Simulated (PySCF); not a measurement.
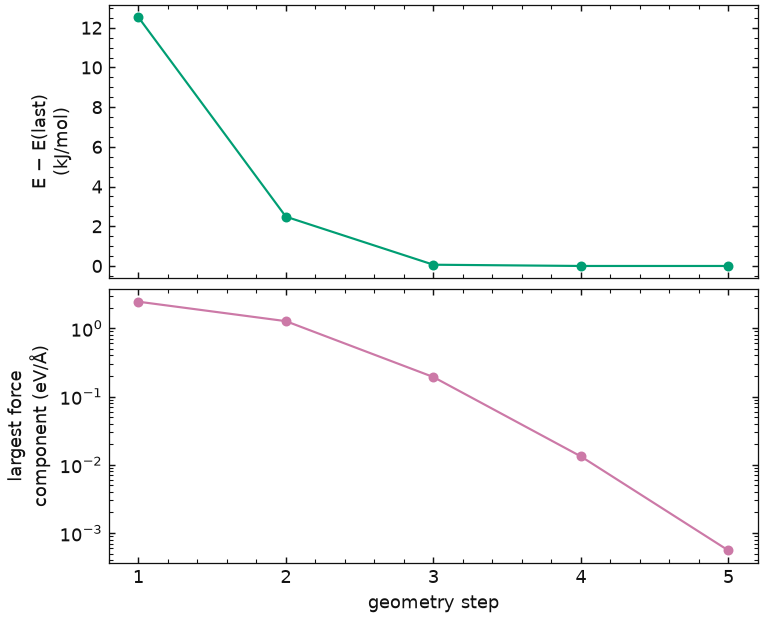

History of a geometry optimisation. The start has point group D∞h, which is kept. A held symmetry can leave a saddle point.

System: O₂Se molecule (charge +2).
Method: RKS-based PBE0, Se def2-TZVP, O def2-TZVP; non-relativistic Hamiltonian; density fitting in PySCF.

How did the optimisation end?

Answer. The optimisation met its thresholds at geometry 5, counting the start as the first. The energy fell by about 13 kJ/mol from the first step to the last. The largest force component goes from about 2.5 eV/Å at the start to 6 × 10⁻⁴ eV/Å at the end.

The PySCF run behind this (3 atoms in its input) needed 3.9 s of wall time on 4 threads (processor not recorded).
